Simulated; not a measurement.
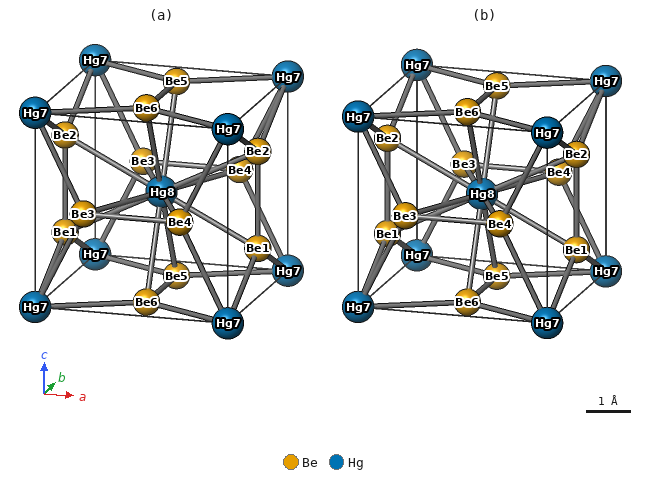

The structure of a crystal of Be3Hg (built on the A15_223 type) (coarse preliminary run) before (left) and after (right) a relaxation, at one scale.

Style: ball-and-stick. Shown: the cell of the calculation, slightly off an axis.

Case: A15 type (Pm-3n, No. 223).

All numbers below come from an electronic-structure code, DFT PBE, scalar-relativistic, plane waves, PAW. Set-up: plane-wave cutoff 420 eV; k-point mesh 4 × 4 × 4; occupations gaussian; smearing width 0.1 eV; no spin polarisation; cell and atoms relaxed; force threshold 0.04 eV/Å; at most 70 steps.

Question: What changed between the two?

Answer: The energy falls by 14.7 meV per atom in 2 accepted moves (3 points after the start). All forces vanish by symmetry, so only the cell relaxes. The pressure goes from −5.99 to −0.36 GPa. At 1 point the geometry stayed and the basis and grid were re-selected for the new cell (energy shift of 0.2 meV per atom at most each time). The atoms keep their places relative to the cell (all moves are under 0.005 Å). The volume changes by −5.7 %, with a = b = c 4.628 → 4.538 Å (−1.9 %). Among the contacts that change: Be1–Hg7 2.587 → 2.537 Å, Be1–Be2 2.314 → 2.269 Å. The space group stays Pm-3n (No. 223). Cost: 19 s on 1 thread of Intel(R) Xeon(R) Platinum 8259CL CPU @ 2.50GHz (Skylake/Cascade Lake) (shared host), peak memory 0.42 GiB.
